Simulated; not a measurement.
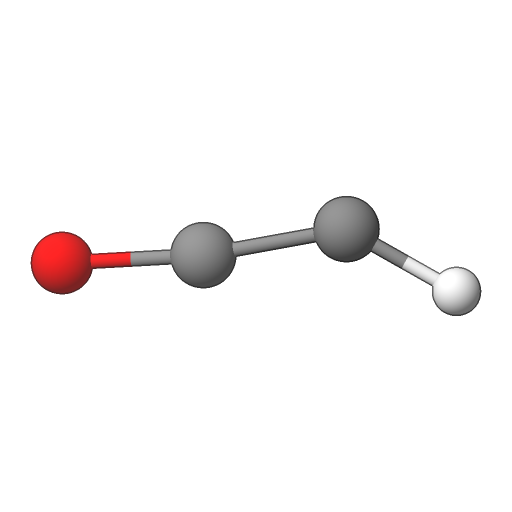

The picture shows a molecular structure as a ball-and-stick model. Every bond is drawn as one stick, whatever its order. Colours: carbon grey, oxygen red, hydrogen white.

State: charge −1, singlet. The geometry was computed by an optimisation with PBE0-D4/def2-TZVPD. No frequency run is at hand to confirm it as a minimum.

**Give the formula.**

C2HO(-), 4 atoms: 2 carbon, 1 hydrogen and 1 oxygen.

**Count the bonded pairs by element.**

1 C–C, 1 C–O, 1 C–H. Sticks follow a distance rule.

Time and hardware: the PBE0-D4/def2-TZVPD run behind this (4 atoms in its input) took 7.5 s of wall time on 2 threads of Arm Neoverse V2. The host was shared, and the program was a development build.
